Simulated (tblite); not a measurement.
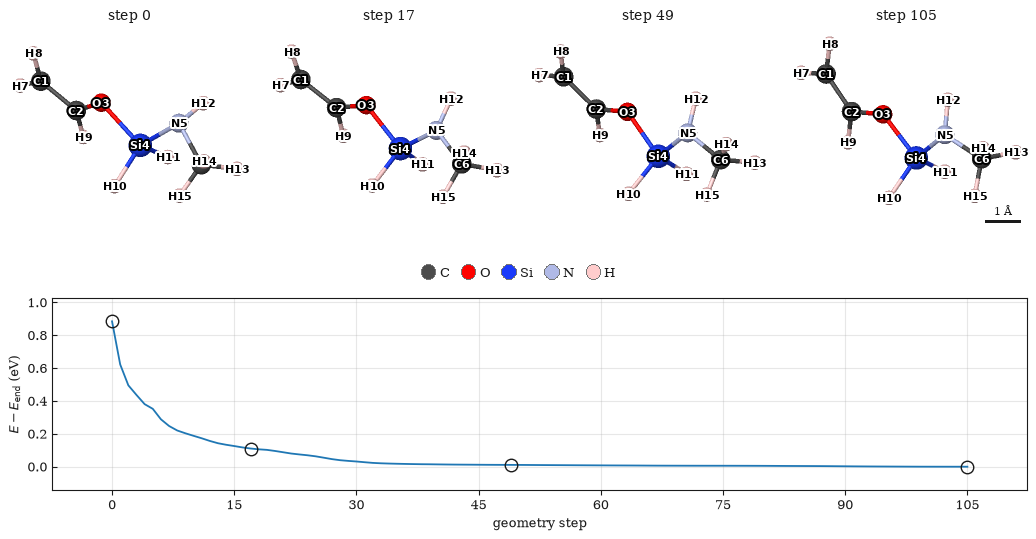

Frames of a relaxation of C$_{3}$H$_{9}$NOSi, marked on the history of the run. The picture is a ball-and-stick view, seen from a free direction.

Computed with GFN2-xTB geometry optimisation, gas phase in tblite. 

> What happens along the run?

Over 105 geometry steps the energy falls by 0.885 eV. The largest move after the best rigid fit is that of H12, 1.04 Å. By element the largest moves are H 1.04 Å, N 0.48 Å, Si 0.42 Å, O 0.38 Å, C 0.32 Å. Some distances before and after: O3–Si4 1.734 → 1.629 Å, Si4–N5 1.801 → 1.705 Å, N5–C6 1.474 → 1.438 Å, N5–H12 1.044 → 1.009 Å. Bond angles that change, for instance: Si4–N5–C6 105.1° → 122.6°, Si4–N5–H12 105.0° → 118.6°, C2–O3–Si4 117.5° → 128.8°. From step 0 to 17: H12 moves most (0.48 Å), energy −0.774 eV. From step 17 to 49: H12 moves most (0.41 Å), energy −0.100 eV. From step 49 to 105: H atoms move most (0.43 Å), energy −0.011 eV.

| step | E − E(0), eV |
| --- | --- |
| 0 | 0.0000 |
| 1 | -0.2623 |
| 2 | -0.3895 |
| 3 | -0.4481 |
| 4 | -0.5041 |
| 5 | -0.5325 |
| 6 | -0.5963 |
| 7 | -0.6370 |
| 8 | -0.6644 |
| 9 | -0.6814 |
| 10 | -0.6967 |
| 15 | -0.7591 |
| 20 | -0.7890 |
| 25 | -0.8217 |
| 30 | -0.8531 |
| 35 | -0.8670 |
| 40 | -0.8708 |
| 45 | -0.8729 |
| 50 | -0.8740 |
| 55 | -0.8755 |
| 60 | -0.8768 |
| 65 | -0.8778 |
| 70 | -0.8787 |
| 75 | -0.8790 |
| 80 | -0.8796 |
| 85 | -0.8807 |
| 90 | -0.8823 |
| 95 | -0.8838 |
| 100 | -0.8847 |
| 105 | -0.8849 |

Timing: the GFN2-xTB geometry optimisation behind this (15 atoms in its input) took 0.47 s of wall time on one thread of Arm Neoverse V2, with a peak memory of 0.18 GiB. The host was shared with other jobs.
